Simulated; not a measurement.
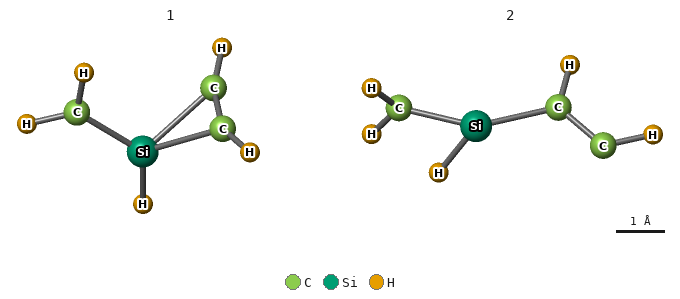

Two geometries of C3H5Si (charge +1), drawn at one scale. One is the start of a relaxation, the other its converged end. A ball-and-stick model, seen face on.

Level of theory: RKS PBE-D4/def2-SVP. Settings: force threshold 0.03 eV/Å; at most 250 steps.

> Which of the two is the end point?

Structure 1 is the relaxed one. The atom that moves furthest after the best rigid fit is an H atom (1.68 Å). By element the largest moves are H 1.68 Å, C 0.93 Å, Si 0.81 Å. Near-neighbour distances that change, for instance: C–Si 2.728 → 1.965 Å, C–Si 1.798 → 2.010 Å, C–C 1.343 → 1.274 Å, C–Si 1.692 → 1.760 Å. Among the angles between lasting bonds that change: C–Si–H 63.5° → 128.0°, C–C–Si 120.0° → 69.4°, C–Si–C 149.5° → 106.3°. After 18 accepted moves (19 points after the start) the energy has fallen by 480.7 kJ/mol. Largest force component: 3 eV/Å at the start, 0.027 eV/Å at the end. The line search rejected the trial step at point 15 of the run, counted from 0. The run took 43 s on 2 threads of Intel Xeon Platinum 8259CL @ 2.50GHz, on a shared host.
